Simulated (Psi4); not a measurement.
**SnH2Cl (SMILES [Cl][SnH2]) at UHF/def2-TZVPD (Cholesky decomposition, core potential, cholesky tolerance 0.001, sweep point 6)**

Aim: the vertical ionisation energy of SnH2Cl at UHF/def2-TZVPD (Cholesky decomposition, core potential, cholesky tolerance 0.001, sweep point 6), from 2 runs. 

The results are computed with Psi4 1.11.

2 further runs of the same task are left out: 2 set aside as unsound or not needed.

## Step 1: Starting point

SnH2Cl: 4 atoms, total charge 0, spin state doublet. SMILES: `[Cl][SnH2]`. The shape is that of a PBE0-D4/def2-TZVP optimisation.

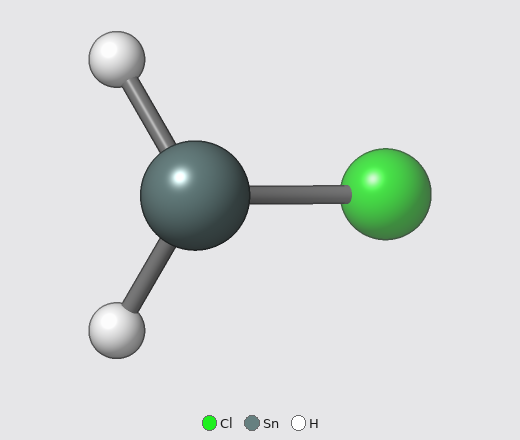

The structure, seen from a chosen angle (chlorine green, tin teal, hydrogen white).

## Step 2: The energy at UHF/def2-TZVPD (Cholesky decomposition, core potential, cholesky tolerance 0.001, sweep point 6)

The input, calc.dat:

```
memory 1600 mb

molecule {
  0 2
  Cl    -1.882600     0.398400    -0.585000
  Sn     0.380000    -0.179600    -0.397100
  H      0.412500    -1.500000     0.709600
  H      1.145500     1.221000     0.252100
  symmetry c1
}

set {
  reference          uhf
  puream             true
  scf_type           cd
  cholesky_tolerance 0.001
  maxiter            150
}

energy_value = energy("hf/def2-TZVPD")
print_variables()
```

Started as:

```
$ psi4 calc.dat calc.out -n 1
```

calc.out:

```text
[...]
    !!!  WARNING: ECP capability is in beta. Please check occupations closely.  !!!
[...]
  Running in c1 symmetry.
[...]
  Nuclear repulsion =  103.714349025972211
[...]
  Multiplicity = 2
[...]
  Nalpha       = 21
  Nbeta        = 20
[...]
    Number of basis functions: 120
[...]
   @UHF iter   1:  -673.96605710700987   -1.46886e+00   3.55564e-03 DIIS/ADIIS
[...]
   @UHF iter   9:  -674.03800277663731   -1.19594e-07   5.67371e-07 DIIS
[...]
   @S^2 Observed:                7.562060657E-01
[...]
    Orbital Energies [Eh]
    ---------------------
    Alpha Occupied:
       1A   -104.809459     2A    -10.538249     3A     -8.006147
       4A     -8.004092     5A     -8.003814     6A     -5.898323
       7A     -4.090301     8A     -4.086208     9A     -4.082428
      10A     -1.359957    11A     -1.354959    12A     -1.353571
      13A     -1.349547    14A     -1.348384    15A     -1.061330
      16A     -0.679482    17A     -0.496317    18A     -0.490559
      19A     -0.461899    20A     -0.438458    21A     -0.341616
    Alpha Virtual:
      22A      0.049302    23A      0.052555    24A      0.082395
      25A      0.088247    26A      0.098342    27A      0.101762
[...]
  @UHF Final Energy:  -674.03800277663731
   => Energetics <=
    Nuclear Repulsion Energy =            103.7143490259722114
    One-Electron Energy =               -1219.4818268257949967
    Two-Electron Energy =                 441.7294750231853868
    Total Energy =                       -674.0380027766373132
  UHF NO Occupations:
  HONO-2 :   19  A 1.9993252
  HONO-1 :   20  A 1.9983055
[...]
 Multipole Moments:
 ------------------------------------------------------------------------------------
     Multipole            Electronic (a.u.)      Nuclear  (a.u.)        Total (a.u.)
 ------------------------------------------------------------------------------------
 L = 1.  Multiply by 2.5417464519 to convert [e a0] to [Debye]
 Dipole X            :         33.5402065          -32.5021706            1.0380359
 Dipole Y            :         -8.9861654            8.6983584           -0.2878070
 Dipole Z            :          0.3002423           -0.3471962           -0.0469539
 Magnitude           :                                                    1.0782190
[...]
```

Wall time 9 s (1 thread of Intel Xeon Platinum 8259CL at 2.50GHz (Skylake/Cascade Lake), shared host); peak memory 0.25 GiB.

## Step 3: The singlet cation at the same level

The input, job.dat:

```
memory 1.6 GB

molecule {
  1 1
  Cl    -1.882600     0.398400    -0.585000
  Sn     0.380000    -0.179600    -0.397100
  H      0.412500    -1.500000     0.709600
  H      1.145500     1.221000     0.252100
  units angstrom
  symmetry c1
}

set {
  puream true
  scf_type cd
  cholesky_tolerance 0.001
}

energy_value, wavefunction = energy('hf/def2-TZVPD', return_wfn=True)
```

Started as:

```
$ psi4 job.dat job.out -n 1
```

job.out:

```text
[...]
    !!!  WARNING: ECP capability is in beta. Please check occupations closely.  !!!
[...]
  Running in c1 symmetry.
[...]
  Nuclear repulsion =  103.714349025972211
[...]
  Multiplicity = 1
[...]
  Nalpha       = 20
  Nbeta        = 20
[...]
    Number of basis functions: 120
[...]
   @RHF iter   1:  -673.67685861155201   -1.17966e+00   3.07901e-03 ADIIS/DIIS
[...]
   @RHF iter   8:  -673.72282802620225   -1.56251e-07   7.97317e-07 DIIS
[...]
    Orbital Energies [Eh]
    ---------------------
    Doubly Occupied:
       1A   -105.033677     2A    -10.759931     3A     -8.226465
       4A     -8.225392     5A     -8.225108     6A     -6.173513
       7A     -4.368982     8A     -4.360186     9A     -4.357354
      10A     -1.634983    11A     -1.633452    12A     -1.630097
      13A     -1.620603    14A     -1.620190    15A     -1.268461
      16A     -0.890523    17A     -0.711251    18A     -0.691385
      19A     -0.658200    20A     -0.644913
[...]
  @RHF Final Energy:  -673.72282802620225
   => Energetics <=
    Nuclear Repulsion Energy =            103.7143490259722114
    One-Electron Energy =               -1209.4050662015215494
    Two-Electron Energy =                 431.9678891493470019
    Total Energy =                       -673.7228280262022508
[...]
 Multipole Moments:
 ------------------------------------------------------------------------------------
     Multipole            Electronic (a.u.)      Nuclear  (a.u.)        Total (a.u.)
 ------------------------------------------------------------------------------------
 L = 1.  Multiply by 2.5417464519 to convert [e a0] to [Debye]
 Dipole X            :         34.0454141          -32.5021706            1.5432435
 Dipole Y            :         -9.1610790            8.6983584           -0.4627206
 Dipole Z            :          0.0686152           -0.3471962           -0.2785810
 Magnitude           :                                                    1.6350285
[...]
```

It took 8.7 s on 1 thread of Intel Xeon Platinum 8259CL at 2.50GHz (Skylake/Cascade Lake), shared host; peak memory 0.25 GiB.

## Step 4: Summary of results

At UHF/def2-TZVPD (Cholesky decomposition, core potential, cholesky tolerance 0.001, sweep point 6):

| quantity | value |
| --- | --- |
| doublet SnH2Cl: total energy | -674.03800 Eh |
| doublet SnH2Cl: dipole moment | 2.74 D |
| doublet SnH2Cl: HOMO energy (highest over α and β) | -9.30 eV |
| doublet SnH2Cl: LUMO energy (lowest over α and β) | -0.22 eV |
| doublet SnH2Cl: ⟨S²⟩ | 0.756 |
| singlet cation: total energy | -673.72283 Eh |
| singlet cation: HOMO energy | -17.55 eV |
| singlet cation: LUMO energy | -7.83 eV |
| singlet cation: HOMO–LUMO gap | 9.72 eV |
| vertical ionisation energy (to the singlet cation) | 8.576 eV |

**Reading.** The vertical ionisation energy comes to 8.58 eV (827 kJ/mol). Only the singlet of the ionised species was computed; a triplet could lie lower.
